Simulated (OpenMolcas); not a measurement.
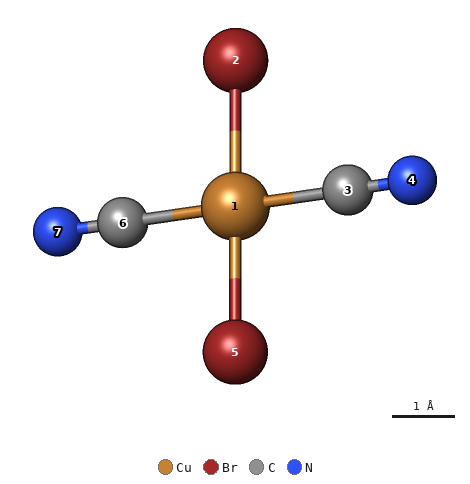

Figure 1. The input geometry (ball-and-stick view, seen at a tilt; atoms are numbered from 1 in the order of the input). Sticks mark near contacts.

**C2Br2CuN2 (charge −2): excited-state calculation (part 1 of 4)**

The run: excited-state calculation of C2Br2CuN2, charge −2, multiplicity 2. Method and program: MC-PDFT (tOPBE)/ANO-RCC-VDZ, DKH2 (OpenMolcas 26.06).

The geometry comes from this level: GFN1-xTB.

**The input**
```
* C2Br2CuN2 MC-PDFT
>>> EXPORT MOLCAS_PRINT=2

&GATEWAY
 COORD
 7
 bohr
 Cu     0.00134171    -0.00041574     0.00854156
 Br     4.70938648     0.03688745     0.05793900
 C     -0.03059467     3.83735346    -0.01611936
 N     -0.04227317     6.03485928    -0.02947973
 Br    -4.70615504    -0.03618826    -0.02817582
 C      0.02594594    -3.83767471     0.01409736
 N      0.04234876    -6.03482148    -0.00678412
 BASIS = ANO-RCC-VDZ
 GROUP = NoSym
 RICD

&SEWARD

&RASSCF
 FILEORB = $CurrDir/step2.RasOrb
 SPIN = 2
 NACTEL = 9 0 0
 INACTIVE = 59
 RAS2 = 5
 CIROOT = 5 5 1
 ORBLISTING = Nothing

&MCPDFT
 KSDFT = T:OPBE
```

Run on 1 thread of Arm Neoverse V2, 24 GiB of memory available, shared host.

Launch command:
```bash
export MOLCAS_MEM=1860
pymolcas step6.inp > step6.log
```

**Log**
```
--- Start Module: gateway ---

                                              &GATEWAY

                       available to each process: 1.9 GB of memory, 1 thread

++    Symmetry information:
      ---------------------

                    Character Table for C1

                             E
                    a        1  x, y, xy, Rz, z, xz, Ry, yz, Rx, I
--

++    Basis set information:
      ----------------------

      Basis set label: CU.ANO-RCC...5S4P2D.

      Electronic valence basis set:
      ------------------
      Associated Effective Charge  29.000000 au
      Associated Actual Charge     29.000000 au
      Nuclear Model: Point charge

      Shell  nPrim  nBasis  Cartesian Spherical Contaminant
         s      21       5        X
         p      15       4        X
         d      10       2                 X

      Basis set label: BR.ANO-RCC...5S4P1D.

      Electronic valence basis set:
      ------------------
      Associated Effective Charge  35.000000 au
      Associated Actual Charge     35.000000 au
      Nuclear Model: Point charge

      Shell  nPrim  nBasis  Cartesian Spherical Contaminant
         s      20       5        X
         p      17       4        X
         d      11       1                 X

      Basis set label: C.ANO-RCC...3S2P.

      Electronic valence basis set:
      ------------------
      Associated Effective Charge   6.000000 au
      Associated Actual Charge      6.000000 au
      Nuclear Model: Point charge

      Shell  nPrim  nBasis  Cartesian Spherical Contaminant
         s      14       3        X
         p       9       2        X

      Basis set label: N.ANO-RCC...3S2P.

      Electronic valence basis set:
      ------------------
      Associated Effective Charge   7.000000 au
      Associated Actual Charge      7.000000 au
      Nuclear Model: Point charge

      Shell  nPrim  nBasis  Cartesian Spherical Contaminant
         s      14       3        X
         p       9       2        X

      Basis set label: BR.ANO-RCC...5S4P1D.

      Electronic valence basis set:
      ------------------
      Associated Effective Charge  35.000000 au
      Associated Actual Charge     35.000000 au
      Nuclear Model: Point charge

      Shell  nPrim  nBasis  Cartesian Spherical Contaminant
         s      20       5        X
         p      17       4        X
         d      11       1                 X

      Basis set label: C.ANO-RCC...3S2P.

      Electronic valence basis set:
      ------------------
      Associated Effective Charge   6.000000 au
      Associated Actual Charge      6.000000 au
      Nuclear Model: Point charge

      Shell  nPrim  nBasis  Cartesian Spherical Contaminant
         s      14       3        X
         p       9       2        X

      Basis set label: N.ANO-RCC...3S2P.

      Electronic valence basis set:
      ------------------
      Associated Effective Charge   7.000000 au
      Associated Actual Charge      7.000000 au
      Nuclear Model: Point charge

      Shell  nPrim  nBasis  Cartesian Spherical Contaminant
         s      14       3        X
         p       9       2        X
--

++    Molecular structure info:
      -------------------------

                    ************************************************
                    **** Cartesian Coordinates / bohr, angstrom ****
                    ************************************************

     Center  Label                x              y              z                     x              y              z
        1      CU1              0.001342      -0.000416       0.008542              0.000710      -0.000220       0.004520
        2      BR2              4.709386       0.036887       0.057939              2.492100       0.019520       0.030660
        3      C3              -0.030595       3.837353      -0.016119             -0.016190       2.030640      -0.008530
        4      N4              -0.042273       6.034859      -0.029480             -0.022370       3.193510      -0.015600
        5      BR5             -4.706155      -0.036188      -0.028176             -2.490390      -0.019150      -0.014910
        6      C6               0.025946      -3.837675       0.014097              0.013730      -2.030810       0.007460
        7      N7               0.042349      -6.034821      -0.006784              0.022410      -3.193490      -0.003590

                    ***************************************
                    *    InterNuclear Distances / bohr    *
                    ***************************************

               1 CU1           2 BR2           3 C3            4 N4            5 BR5           6 C6
    1 CU1      0.000000
    2 BR2      4.708452        0.000000
    3 C3       3.837981        6.075891        0.000000
    4 N4       6.035552        7.652554        2.197577        0.000000
    5 BR5      4.707776        9.416219        6.071683        7.655679        0.000000
    6 C6       3.837342        6.078550        7.675296        9.872866        6.070080        0.000000
    7 N7       6.034565        7.658399        9.872449       12.069999        7.650644        2.197307

               7 N7
    7 N7       0.000000

                    *******************************************
                    *    InterNuclear Distances / angstrom    *
                    *******************************************

               1 CU1           2 BR2           3 C3            4 N4            5 BR5           6 C6
    1 CU1      0.000000
    2 BR2      2.491605        0.000000
    3 C3       2.030972        3.215223        0.000000
    4 N4       3.193877        4.049557        1.162908        0.000000
    5 BR5      2.491248        4.982848        3.212996        4.051211        0.000000
    6 C6       2.030634        3.216630        4.061592        5.224496        3.212148        0.000000
    7 N7       3.193354        4.052650        5.224275        6.387168        4.048546        1.162765

               7 N7
    7 N7       0.000000
--

            Nuclear Potential Energy           1041.02923873 au

--- Stop Module: gateway /rc=_RC_ALL_IS_WELL_ ---
--- Module gateway spent 5 seconds ---

--- Start Module: seward ---

                                              &SEWARD

                       available to each process: 1.9 GB of memory, 1 thread

               SEWARD will generate:
                  Multipole Moment integrals up to order  2
                  Kinetic Energy integrals
                  Nuclear Attraction integrals (point charge)
                  One-Electron Hamiltonian integrals
                  Velocity integrals
                  Relativistic Douglas-Kroll-Hess integrals:
                    - Parametrization         : EXP
                    - DKH order of Hamiltonian: 2
                    - DKH order of Properties : 0
                         - multipole moment operators
                         - electric potential operators
                         - contact operators
                  Orbital angular momentum around (  0.0010   0.0001   0.0086 )
                  Velocity quadrupole around (  0.0010   0.0001   0.0086 )
                  Atomic mean-field integrals
                  RI decomposed two-electron repulsion integrals stored Cholesky style
                   - acCD auxiliary basis
                   - CD Threshold:   1.00E-04

                   Integrals are discarded if absolute value <: 1.00E-14
                   Integral cutoff threshold is set to       <: 1.00E-16

            Nuclear Potential Energy           1041.02923873 au

      Basis set specifications :
      Symmetry species         a
      Basis functions          107

--- Stop Module: seward /rc=_RC_ALL_IS_WELL_ ---
--- Module seward spent 5 seconds ---

--- Start Module: rasscf ---

                                              &RASSCF

                       available to each process: 1.9 GB of memory, 1 thread

      Header of the ONEINT file:
      --------------------------

      OrdInt status: non-squared

      Cartesian coordinates in angstrom:
      -----------------------------------------------------
      No.  Label        X            Y            Z
      -----------------------------------------------------
       1   CU1        0.00071000  -0.00022000   0.00452000
       2   BR2        2.49210000   0.01952000   0.03066000
       3   C3        -0.01619000   2.03064000  -0.00853000
       4   N4        -0.02237000   3.19351000  -0.01560000
       5   BR5       -2.49039000  -0.01915000  -0.01491000
       6   C6         0.01373000  -2.03081000   0.00746000
       7   N7         0.02241000  -3.19349000  -0.00359000
      -----------------------------------------------------
      Nuclear repulsion energy = 1041.02923873

++    Wave function specifications:
      -----------------------------

      Number of closed shell electrons         118
      Number of electrons in active shells       9
      Max number of holes in RAS1 space          0
      Max nr of electrons in RAS3 space          0
      Number of inactive orbitals               59
      Number of active orbitals                  5
      Number of secondary orbitals              43
      Spin quantum number                      0.5
      State symmetry                             1
--

++    Orbital specifications:
      -----------------------

      Symmetry species                           1
                                                 a
      Frozen orbitals                            0
      Inactive orbitals                         59
      Active orbitals                            5
      RAS1 orbitals                              0
      RAS2 orbitals                              5
      RAS3 orbitals                              0
      Secondary orbitals                        43
      Deleted orbitals                           0
      Number of basis functions                107
--

++    CI expansion specifications:
      ----------------------------

      Number of CSFs                             5
      Number of determinants                     5
      Number of root(s) required                 5
      Root chosen for geometry opt.              5
      CI roots used                              1     2     3     4     5
      weights                                0.200 0.200 0.200 0.200 0.200
      highest root included in the CI            5
      max. size of the explicit Hamiltonian      5
--

++    Optimization specifications:
      ----------------------------

      RASSCF algorithm: LK RI/DF
      Maximum number of macro iterations       200
      Maximum number of SX iterations          100
      Threshold for RASSCF energy            1.000E-08
      Threshold for max MO rotation          1.000E-01
      Threshold for max BLB element          1.000E-04
      Level shift parameter                  5.000E-01
      Make Quasi-Newton update
--

      The MO-coefficients are taken from the file:
      step2.RasOrb
      Title: RASSCF average (pseudo-natural) orbitals

      Total molecular charge   -2.00

      ************************************************************************************************************************
      *                                            Wave function control section                                             *
      ************************************************************************************************************************

                                         RASSCF iterations: Energy and convergence statistics
                                         ----------------------------------------------------

          iter iter root      energy       change     param      element    value   shift minimum  type update hh:mm:ss
 Nr of preliminary CI iterations:   1
      Total energies have been shifted. Add                -7000.00 au
        1   1    3    0   -46.55629474    0.00E+00  -6.26E-06   52  68 1 -1.84E-05   0.79   0.00    SX    NO    0:00:00
        2   1    3    0   -46.55629474   -3.47E-09  -5.85E-06   52  68 1 -1.71E-05   0.79   0.00    SX    NO    0:00:00
        3   1    3    0   -46.55629474   -1.01E-09  -4.77E-06   52  68 1 -1.40E-05   0.79   0.00    SX    NO    0:00:00
        4   1    3    0   -46.55629474   -7.19E-10  -4.05E-06   52  68 1 -1.19E-05   0.79   0.00    SX    NO    0:00:00
      Convergence after  4 iterations
        5   1    3    0   -46.55629474   -5.13E-10  -4.05E-06   52  68 1 -9.99E-06   0.79   0.00    SX    NO    0:00:00

      ************************************************************************************************************************
                                                      Wave function printout:
                       occupation of active orbitals, and spin coupling of open shells (u,d: Spin up or down)
      ************************************************************************************************************************

      Note: transformation to natural orbitals
      has been made, which may change the order of the CSFs.

      printout of CI-coefficients larger than  0.05 for root  1
      energy=   -7046.593380
      conf/sym  11111     Coeff  Weight
             1  2222u  -0.41110 0.16900
             3  22u22  -0.65966 0.43515
             4  2u222  -0.26746 0.07153
             5  u2222   0.56947 0.32430

      printout of CI-coefficients larger than  0.05 for root  2
      energy=   -7046.553989
      conf/sym  11111     Coeff  Weight
             1  2222u   0.83720 0.70090
             3  22u22  -0.27798 0.07728
             4  2u222   0.24944 0.06222
             5  u2222   0.39951 0.15961

      printout of CI-coefficients larger than  0.05 for root  3
      energy=   -7046.546312
      conf/sym  11111     Coeff  Weight
             1  2222u   0.14177 0.02010
             3  22u22   0.59262 0.35120
             4  2u222  -0.61565 0.37903
             5  u2222   0.49967 0.24967

      printout of CI-coefficients larger than  0.05 for root  4
      energy=   -7046.544492
      conf/sym  11111     Coeff  Weight
             1  2222u   0.33166 0.11000
             3  22u22  -0.36928 0.13637
             4  2u222  -0.69801 0.48722
             5  u2222  -0.51616 0.26642

      printout of CI-coefficients larger than  0.05 for root  5
      energy=   -7046.543300
      conf/sym  11111     Coeff  Weight
             2  222u2  -0.99999 0.99998

      Natural orbitals and occupation numbers for root  1
      sym 1:   2.000000   2.000000   1.000000   2.000000   2.000000

      Natural orbitals and occupation numbers for root  2
      sym 1:   2.000000   2.000000   2.000000   2.000000   1.000000

      Natural orbitals and occupation numbers for root  3
      sym 1:   2.000000   1.000000   2.000000   2.000000   2.000000

      Natural orbitals and occupation numbers for root  4
      sym 1:   2.000000   1.000000   2.000000   2.000000   2.000000

      Natural orbitals and occupation numbers for root  5
      sym 1:   2.000000   2.000000   2.000000   1.000000   2.000000

      ************************************************************************************************************************
      *                                                    Final results                                                     *
      ************************************************************************************************************************

++    Final optimization conditions:
      ------------------------------

      Average CI energy                           -7046.55629474
      RASSCF energy for state  5                  -7046.54329989
      Super-CI energy                                -0.00000000
      RASSCF energy change                           -0.00000000
      Max change in MO coefficients               3.826E-06
      Max non-diagonal density matrix element    -4.048E-06
      Maximum BLB matrix element                 -9.995E-06
      (orbital pair  52,  68 in symmetry   1)
      Norm of electronic gradient            6.288E-02
--

      Final state energy(ies):
      ------------------------

::    RASSCF root number  1 Total energy:  -7046.59337990
::    RASSCF root number  2 Total energy:  -7046.55398937
::    RASSCF root number  3 Total energy:  -7046.54631233
::    RASSCF root number  4 Total energy:  -7046.54449221
::    RASSCF root number  5 Total energy:  -7046.54329989
      Von Neumann Entropy (Root   1) =  0.50000

      Mulliken population analysis for root number:  1
      -----------------------------------------------

++    Molecular charges:
      ------------------

      Mulliken charges per centre
      ---------------------------

                CU1     BR2     C3      N4      BR5     C6      N7
      Total   28.3868 35.7098  6.1152  7.4817 35.7098  6.1152  7.4815

      N-E      0.6132 -0.7098 -0.1152 -0.4817 -0.7098 -0.1152 -0.4815

      Total electronic charge=  127.000000

      Total            charge=   -2.000000
--

      Expectation values of various properties for root number:  1
      -----------------------------------------------------------

++    Molecular properties:
      ---------------------
```

Cost: the OpenMolcas run behind this (7 atoms in its input) took 26 s (wall time) on one thread of Arm Neoverse V2. The machine was shared with other jobs, which can slow a run.
